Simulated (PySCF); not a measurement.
**NMR shielding calculation of C2H7FOSi2**

System: C2H7FOSi2.
Method: GIAO PBE0/pcSseg-1 NMR shielding, non-relativistic, gas phase (PySCF 2.14.0).

The geometry comes from this level: GFN2-xTB, MD frame at 250 fs, 200 K. It belongs to a series of runs on one base structure; here: MD frame at 250 fs, 200 K. Figures and captions count atoms from 1; the log counts them from 0 in places.

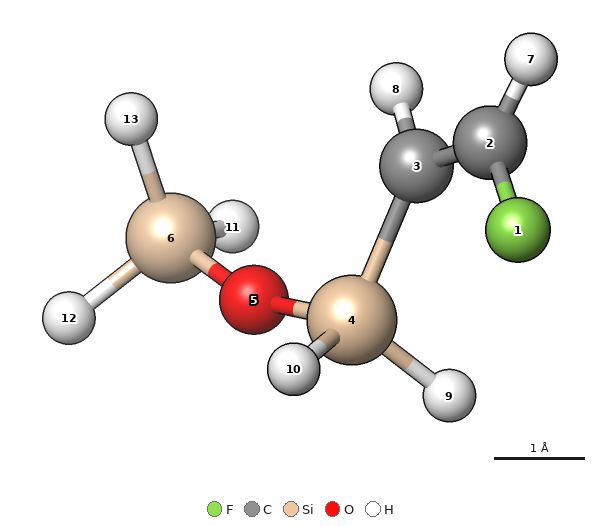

Figure 1. The structure as given in the input (ball-and-stick view, seen at a tilt; atoms are numbered from 1 in the order of the input). Bond lengths as drawn: C–C 1.29 Å, C–F 1.40 Å, C–H 1.06 to 1.12 Å, C–Si 1.89 Å, H–Si 1.37 to 1.50 Å and O–Si 1.59 to 1.62 Å.

### Input file
```
{"job": {"kind": "nmr", "xc": "PBE0", "basis": "pcSseg-1", "pop": false}, "charge": 0, "multiplicity": 1}
F      2.967100    -0.094700     0.930800
C      2.408500    -0.290400    -0.334500
C      1.132000    -0.293000    -0.490900
Si    -0.097800    -0.211200     0.946700
O     -1.541800    -0.058100     0.239200
Si    -2.684800     0.083300    -0.862900
H      3.147800    -0.358600    -1.089700
H      0.776000    -0.411100    -1.550900
H      0.004500    -1.465000     1.669300
H      0.160200     0.943300     1.818500
H     -3.034000    -1.152800    -1.328900
H     -3.739600     0.772000    -0.147200
H     -2.160400     0.971400    -1.953900
```

The first line tells a small driver script what to run in PySCF; the rest is the geometry in Å.

Run as:
```bash
OMP_NUM_THREADS=1 python <driver script> task.json out
```

### The program's output
```
coarse grid: 11936 points
cycle   1  E = -833.7556417376  dE =  6.355e-01  |g| = 8.673e-01  |ddm| = 3.266e+00
cycle   2  E = -833.5571544800  dE =  1.985e-01  |g| = 1.348e+00  |ddm| = 1.714e+00
cycle   3  E = -833.8841169313  dE = -3.270e-01  |g| = 1.103e-01  |ddm| = 1.236e+00
cycle   4  E = -833.8864781896  dE = -2.361e-03  |g| = 4.279e-02  |ddm| = 1.391e-01
cycle   5  E = -833.8868114335  dE = -3.332e-04  |g| = 1.093e-02  |ddm| = 3.646e-02
cycle   6  E = -833.8868276499  dE = -1.622e-05  |g| = 3.780e-03  |ddm| = 9.050e-03
cycle   7  E = -833.8868304666  dE = -2.817e-06  |g| = 4.342e-04  |ddm| = 2.806e-03
final grid: 106688 points
cycle   8  E = -833.9384653309  dE = -1.533e-05  |g| = 9.099e-03  |ddm| = 1.566e-02
cycle   9  E = -833.9384460092  dE =  1.932e-05  |g| = 1.401e-02  |ddm| = 1.595e-02
cycle  10  E = -833.9384805632  dE = -3.455e-05  |g| = 8.023e-04  |ddm| = 9.843e-03
cycle  11  E = -833.9384806887  dE = -1.255e-07  |g| = 1.820e-04  |ddm| = 8.053e-04
cycle  12  E = -833.9384806956  dE = -6.833e-09  |g| = 6.480e-05  |ddm| = 1.987e-04
cycle  13  E = -833.9384806965  dE = -9.024e-10  |g| = 2.736e-05  |ddm| = 7.368e-05
```

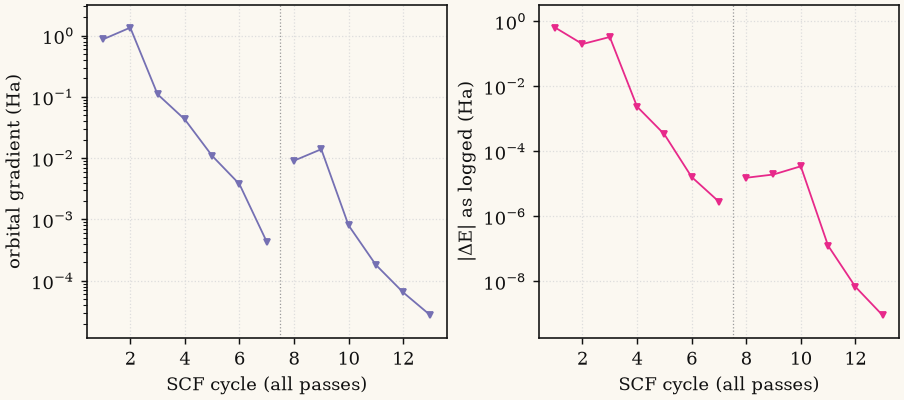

Figure 2. Convergence of the self-consistent field: orbital gradient and size of the energy change against the SCF cycle. The dotted line marks the change from a coarse to the final integration grid. The first 7 cycles use a coarse grid, the final grid takes over at cycle 8, and the field converges after 13 cycles in all.

```
converged SCF energy = -833.9384806965

GIAO shielding tensors (ppm)
atom      isotropic    diamagn.    paramagn.     s11        s22        s33       span
  0 F      255.622     475.171    -219.549    119.825    314.898    332.142    212.318
  1 C       19.645     248.574    -228.929    -90.321     69.366     79.891    170.212
  2 C       75.114     263.754    -188.640    -35.081    113.983    146.441    181.522
  3 Si     389.570     879.911    -490.341    354.070    367.147    447.494     93.424
  4 O      337.670     397.736     -60.066    257.304    369.815    385.891    128.587
  5 Si     394.091     880.372    -486.281    351.842    365.254    465.177    113.335
  6 H       25.057      29.116      -4.059     22.336     24.115     28.720      6.384
  7 H       25.995      32.395      -6.401     24.697     24.982     28.305      3.608
  8 H       26.334      29.493      -3.159     22.771     25.564     30.668      7.898
  9 H       26.056      29.579      -3.523     22.323     25.429     30.417      8.094
 10 H       27.755      30.788      -3.033     24.170     25.876     33.219      9.049
 11 H       26.710      28.667      -1.957     23.011     25.086     32.033      9.022
 12 H       26.224      29.573      -3.349     22.916     25.184     30.572      7.656
```

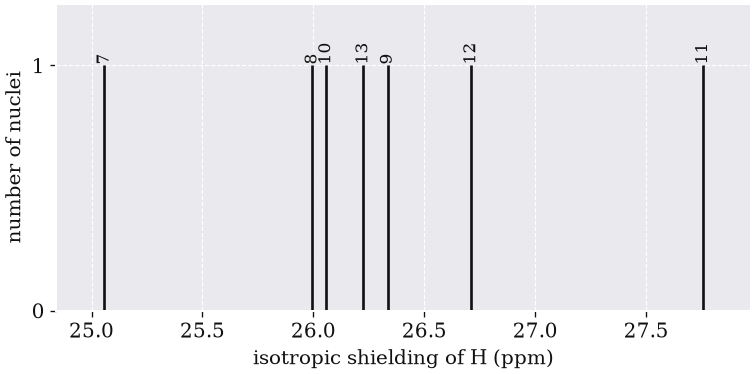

Figure 3. Isotropic shieldings of the hydrogen nuclei in this fixed geometry, labelled by atom number; shielding grows to the right, so chemical shift grows to the left. The least shielded is H7 (25.1 ppm), the most shielded H11 (27.8 ppm).

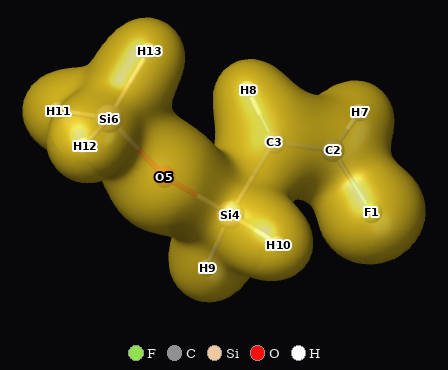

Figure 4. Isosurface of the electron density at 0.2 e/Å³ (yellow), seen at a tilt. At this value the surface is in one piece. On the grid the lowest density along these lines, outside the cores, is 2.5 e/Å³ (C–C, 1.29 Å), 1.6 e/Å³ (C–F, 1.40 Å), 1 e/Å³ (Si–O, 1.59 Å) and 0.77 e/Å³ (C–Si, 1.89 Å).

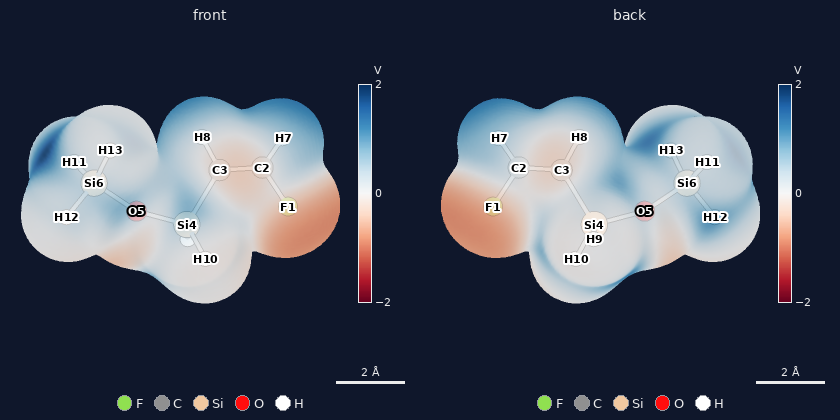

Figure 5. The molecular electrostatic potential painted on the density surface at 0.002 e/bohr³, seen at a tilt and from behind; red is negative and blue positive. Its dipole moment is 1.94 D.

### Summary

- outcome: converged
- total energy: −833.938481 hartree
- HOMO: −7.97 eV
- LUMO: −0.17 eV
- dipole moment: 1.94 D
- isotropic shielding, F: 255.6 ppm
- isotropic shielding, C: 19.6 to 75.1 ppm
- isotropic shielding, Si: 389.6 to 394.1 ppm
- isotropic shielding, O: 337.7 ppm
- isotropic shielding, H: 25.1 to 27.8 ppm
- hardware: 1 CPU thread, shared host
- wall time: 49 s
- peak memory: 0.71 GiB

Hardware: one thread of Intel Xeon at 2.5 GHz. The machine was shared with other jobs.
